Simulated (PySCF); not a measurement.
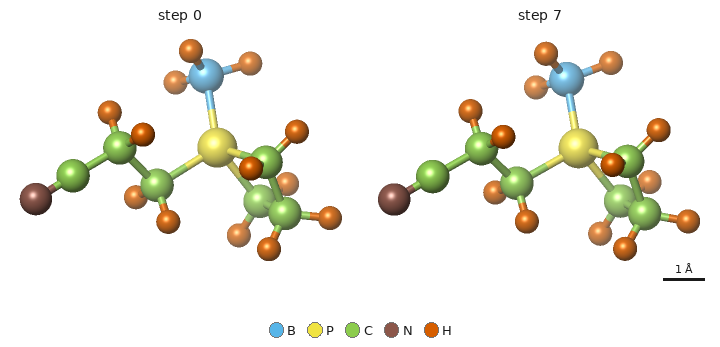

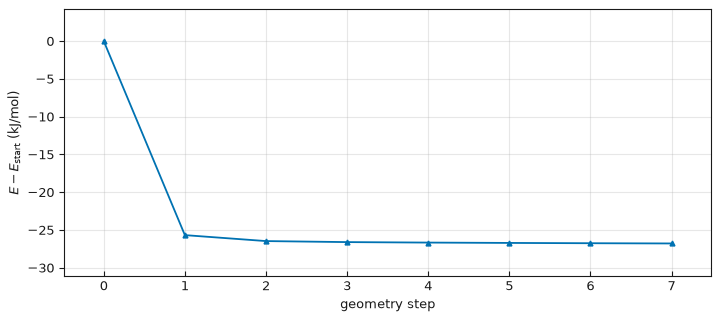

First and last geometry of a relaxation of C$_{6}$H$_{13}$BNP, with the history of the run. Style: ball-and-stick. Shown at a tilt.

The start comes from GFN2-xTB. Its atoms were then displaced at random by about 0.01 Å.

Computed with PBE0-D3(BJ)/def2-SVP geometry optimisation, gas phase in PySCF. 

> What do the curves and the structures tell?

It converged. The atom that moves furthest after the best rigid fit is an H atom (0.14 Å). By element the largest moves are H 0.14 Å, B 0.09 Å, C 0.05 Å, N 0.05 Å, P 0.04 Å. Among the contacts that change: C–C 1.581 → 1.530 Å, B–H 1.175 → 1.225 Å, B–P 1.946 → 1.897 Å, C–C 1.415 → 1.458 Å. Among the angles between lasting bonds that change: H–B–H 116.3° → 113.1°, B–P–C 117.1° → 113.9°, C–C–H 107.3° → 110.2°. The energy falls by 26.8 kJ/mol in 7 geometry steps.

Cost: the PBE0-D3(BJ)/def2-SVP geometry optimisation behind this (22 atoms in its input) took 80 s on one thread of AMD EPYC 9R45, with a peak memory of 0.86 GiB. The host was shared with other jobs.
